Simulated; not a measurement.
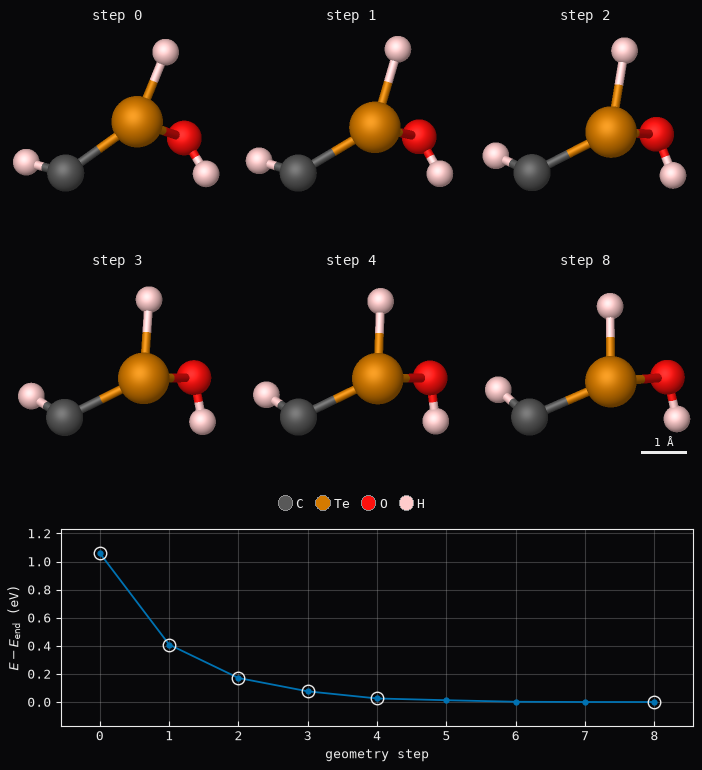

Frames of a relaxation of CH₃OTe (charge −1), marked on the history of the run. The picture is a ball-and-stick view, seen at a tilt.

It is one of the separated reactants of a reaction.

Method: RKS PBE-D4/def2-SVPD. Settings: force threshold 0.03 eV/Å; at most 250 steps.

**Describe the path.**

An H atom moves most after the best rigid fit: 0.64 Å. By element the largest moves are H 0.64 Å, Te 0.43 Å, O 0.38 Å, C 0.15 Å. Some distances before and after: O–Te 2.135 → 2.316 Å, H–Te 1.690 → 1.759 Å, C–H 1.087 → 1.125 Å, H–O 0.961 → 0.977 Å. Bond angles that change, for instance: C–Te–H 147.4° → 112.3°, O–Te–H 89.7° → 75.0°, C–Te–O 111.4° → 122.4°. After 8 geometry steps the energy has fallen by 1.060 eV. The largest force component goes from 3.4 to 0.0094 eV/Å. Cost: 13 s on 2 threads of Intel Xeon 6975P-C, with other jobs on the host. From step 0 to 1: the Te atom moves most (0.20 Å), energy −0.651 eV. From step 1 to 2: an H atom moves most (0.19 Å), energy −0.238 eV. From step 2 to 3: an H atom moves most (0.20 Å), energy −0.095 eV. From step 3 to 4: an H atom moves most (0.07 Å), energy −0.051 eV. From step 4 to 8: H atoms move most (0.17 Å), energy −0.025 eV.

| step | E − E(0), eV | largest force component, eV/Å |
| --- | --- | --- |
| 0 | 0.0000 | 3.4228 |
| 1 | -0.6509 | 1.1297 |
| 2 | -0.8886 | 0.8458 |
| 3 | -0.9836 | 1.4257 |
| 4 | -1.0343 | 0.6515 |
| 5 | -1.0468 | 0.2941 |
| 6 | -1.0578 | 0.1249 |
| 7 | -1.0594 | 0.0463 |
| 8 | -1.0596 | 0.0094 |
